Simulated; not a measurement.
# Ionisation potential and electron affinity of WSi2N4/WSi2N4 (MoSi2N4 type bilayer), part 2 of 2

Aim: where the band edges of WSi2N4/WSi2N4 (MoSi2N4 type bilayer) lie below the vacuum, level by level.

Density functionals and G0W0, plane waves, PAW, Coulomb interaction cut off across the vacuum. Known limits of the many-body steps: not at the basis limit; coarse mesh for a sheet; no spin-orbit coupling.

So far. Step 2 (PBEsol, 9×9×1 mesh): The gap is indirect, with the least direct gap 0.37 eV higher. Step 3 (HSE06, 9×9×1 mesh): The gap stands +0.60 eV against PBEsol.

## 4. G0W0@PBEsol, 289 bands, 9×9×1 mesh

Now the one-shot GW correction: screening in the RPA, then the self-energy of the levels asked for. This step takes PAW set soft_1 files.

This step: G0W0 on PBEsol, plane waves, PAW; PAW set soft_1.

File input.yaml:

```yaml
crystal:
  lattice:
    - [2.8823017228, 0.0, 0.0]
    - [-1.4411508614, 2.4961465133, 0.0]
    - [0.0, 0.0, 57.6]
  atoms:
    - { symbol: W, position: [0.0, 0.0, 0.4113375034] }
    - { symbol: "N", position: [0.3333333333, 0.6666666667, 0.4328991526] }
    - { symbol: "N", position: [0.3333333333, 0.6666666667, 0.3897601813] }
    - { symbol: Si, position: [0.3333333333, 0.6666666667, 0.4630005138] }
    - { symbol: Si, position: [0.3333333333, 0.6666666667, 0.3596381681] }
    - { symbol: "N", position: [0.6666666667, 0.3333333333, 0.4717574588] }
    - { symbol: "N", position: [0.6666666667, 0.3333333333, 0.3508165489] }
    - { symbol: W, position: [0.3333333333, 0.6666666667, 0.5886624966] }
    - { symbol: "N", position: [0.0, 0.0, 0.6102398187] }
    - { symbol: "N", position: [0.0, 0.0, 0.5671008474] }
    - { symbol: Si, position: [0.0, 0.0, 0.6403618319] }
    - { symbol: Si, position: [0.0, 0.0, 0.5369994862] }
    - { symbol: "N", position: [0.6666666667, 0.3333333333, 0.6491834511] }
    - { symbol: "N", position: [0.6666666667, 0.3333333333, 0.5282425412] }
  periodic: [true, true, false]
kpoints:
  mp_grid: { grid: [9, 9, 1] }
hamiltonian:
  xc: pbesol
  pseudopotentials: { kind: paw, paw: { folder: soft_1 }, xc_functional: pbe }
scf:
  occupations: { method: fixed }
gw:
  n_empty_bands: 247
  ecut_chi: 41
  qp_bands: [v4, c4]
  qp_kpoints: band_edges
  screening: { model: contour_deformation }
```

Run with:

```
$ dft run input.yaml --threads 3 --pin off --max-ram 92160MiB --backend cuda --events-out ev --progress --plain --runs-dir out --devices 1 --max-vram 13GiB
```

Numbers of over 12 decimals in the logs are rounded to 6 here.

Output:

```text
GPUs: using 1 of 1 available (devices: 1).
[...]
GPU FFT provider: cuFFT
GPU libraries: cuBLAS 13.8.2, cuFFT 12.4.0, cuSOLVER 12.3.4
Crystal: 14 atoms, lattice volume = 414.412 Å³
Basis set: ecut = 420 eV, 8101 PW (Γ)
Bands: 56, of which v1, the nominal top of the filled ones, is band 42 counted from 1 (41 counted from 0)
Symmetry: 12 space group operations
[...]
k-points: 12 of 81
[...]
0    46     -2.2194   -15.1965    -3.4361   -19.9934  0.7828    -0.8248    -0.8586  root
[...]
11    43     -3.0864   -16.7192    -2.9478   -20.9084  0.7906    -1.8232    -1.8449  root
    11    44     -3.0864   -16.7192    -2.9478   -20.9084  0.7906    -1.8232    -1.8449  root
    11    45     -0.4147   -14.0498    -4.6123   -19.9508  0.7714     0.9210     0.8739  root
    11    46     -0.4147   -14.0498    -4.6123   -19.9508  0.7714     0.9210     0.8739  root
[key lines of the parts left out:]
SCF converged after 11 iterations
Free energy (F): -26044.106886 eV
Fermi energy:    -5.140580 eV
```

The job ended after 70 s (1 × NVIDIA H100 80GB HBM3 (shared by 6 runs) with 3 threads of AMD EPYC 7R13 (Zen 3), shared host; peak memory 1.9 GiB; 2 min of CPU time).

This step gave:

```yaml
bands_summed: 289
plane_waves_in_the_screening_matrix: 295
g0w0_gap_on_the_mesh: 2.929 eV
k_of_the_valence_top: 0, 0, 0
k_of_the_conduction_bottom: 0.3333, 0.3333, 0
starting_gap_on_the_mesh: 2.054 eV
least_direct_g0w0_gap_on_the_computed_points: 3.255 eV
```

The gap on the mesh goes from 2.05 eV to 2.93 eV, a correction of +0.87 eV. Between the two edge states, bare exchange in place of the xc potential would open the gap by 5.25 eV, and correlation takes back 4.37 eV.

## 5. G0W0@PBEsol, 653 bands, 9×9×1 mesh

Another rung: the empty bands reach about as high as the screening cutoff, so the two stay in balance.

Edit input.yaml of step 4 so:

```diff
@@ -28,5 +28,6 @@
   occupations: { method: fixed }
+  convergence: { dr2_threshold: 1.0e-10 }
 gw:
-  n_empty_bands: 247
-  ecut_chi: 41
+  n_empty_bands: 611
+  ecut_chi: 75.0
   qp_bands: [v4, c4]
```

Output:

```text
GPUs: using 1 of 1 available (devices: 1).
[...]
GPU FFT provider: cuFFT
GPU libraries: cuBLAS 13.8.2, cuFFT 12.4.0, cuSOLVER 12.3.4
Crystal: 14 atoms, lattice volume = 414.412 Å³
Basis set: ecut = 420 eV, 8101 PW (Γ)
Bands: 56, of which v1, the nominal top of the filled ones, is band 42 counted from 1 (41 counted from 0)
Symmetry: 12 space group operations
[...]
k-points: 12 of 81
[...]
0    46     -2.2192   -15.1966    -3.7943   -19.9934  0.7748    -1.2005    -1.2167  root
[...]
11    43     -3.0862   -16.7192    -3.3206   -20.9084  0.7832    -2.2083    -2.2176  root
    11    44     -3.0862   -16.7192    -3.3206   -20.9084  0.7832    -2.2083    -2.2176  root
    11    45     -0.4146   -14.0496    -4.9320   -19.9505  0.7656     0.5789     0.5543  root
    11    46     -0.4146   -14.0496    -4.9320   -19.9505  0.7656     0.5789     0.5543  root
[key lines of the parts left out:]
SCF converged after 14 iterations
Free energy (F): -26044.106886 eV
Fermi energy:    -5.140444 eV
```

Run time: 3.6 min. Hardware: 1 × NVIDIA H100 80GB HBM3 (shared by 6 runs) with 3 threads; peak memory 3.2 GiB; 6.6 min of CPU time.

This step gave:

- bands summed: 653
- plane waves in the screening matrix: 573
- G0W0 gap on the mesh: 2.886 eV
- k of the valence top: 0, 0, 0
- k of the conduction bottom: 0.3333, 0.3333, 0
- starting gap on the mesh: 2.054 eV
- least direct G0W0 gap on the computed points: 3.239 eV

Against the run with 9×9×1 mesh, 247 empty bands, screening to 41 eV, PAW set soft_1 files, the gap moves by −0.04 eV.

## 6. Edges on one scale

Energies in eV below the vacuum level of the top face. Times are wall times on 1 × NVIDIA H100 80GB HBM3 (shared by 6 runs) with 3 threads of AMD EPYC 7R13 (Zen 3), shared host, good to a factor of about two.

| level | mesh | ionisation potential | electron affinity | difference | time |
| --- | --- | --- | --- | --- | --- |
| PBEsol | 9×9×1 | 5.14 | 3.09 | 2.05 | 13 s |
| HSE06 | 9×9×1 | 5.56 | 2.91 | 2.65 | 66 s |
| G0W0@PBEsol, 289 bands | 9×9×1 | 4.77 | 1.84 | 2.93 | 70 s |
| G0W0@PBEsol, 653 bands | 9×9×1 | 5.10 | 2.22 | 2.89 | 3.6 min |

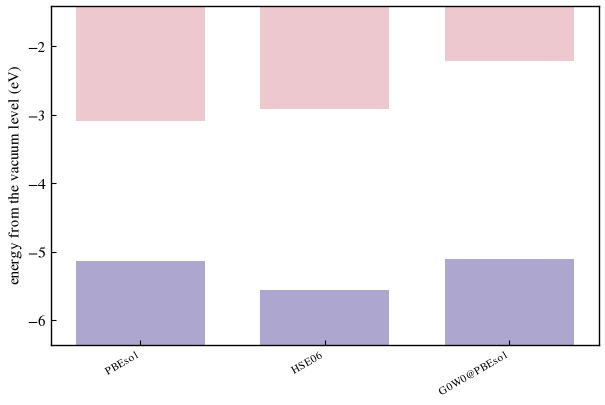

Valence (lower) and conduction (upper) bands against the vacuum level.

## 7. Results

```json
{"PBEsol": "IP 5.14 eV, EA 3.09 eV", "HSE06": "IP 5.56 eV, EA 2.91 eV", "G0W0@PBEsol, 653 bands (short of the band limit)": "IP 5.10 eV, EA 2.22 eV", "estimated G0W0 limit": "IP 5.37 eV, EA 2.51 eV", "known limits": "not at the basis limit; coarse mesh for a sheet; no spin-orbit coupling"}
```

**Reading.** From 289 to 653 bands the ionisation potential grows by +0.33 eV while the gap changes by −0.04 eV. A line in one over the bands estimates limits of 5.37 eV and 2.51 eV. Against PBEsol, G0W0 at that limit moves the valence edge by −0.23 eV and the conduction edge by +0.57 eV. Absolute G0W0 levels, the valence edge above all, usually converge more slowly with bands than the gap, and all values hold for this one mesh. The mesh in the plane is coarse for a sheet; gap and any exciton binding can still move on denser ones. The many-body steps are scalar-relativistic: spin-orbit coupling is not in them.

[Paths, hosts, dates, memory and timing lines, banners, echoed tables and standing remarks are left out of the program output.]

[Logs are printed without paths, hosts, clocks, repeated set-up lines and the standing remarks that a program may print on its own settings, such as how far it seeks lower states.]

[Runs of the session that timed out or met a known fault of the program may be left out.]

[Cells called generated may have been cut or substituted from an entry of the Crystallography Open Database or the Materials Project.]

[Hosts, paths, dates, database ids (printed as entryN), source tags and the programs' standing remarks are cut or masked in the printed files.]
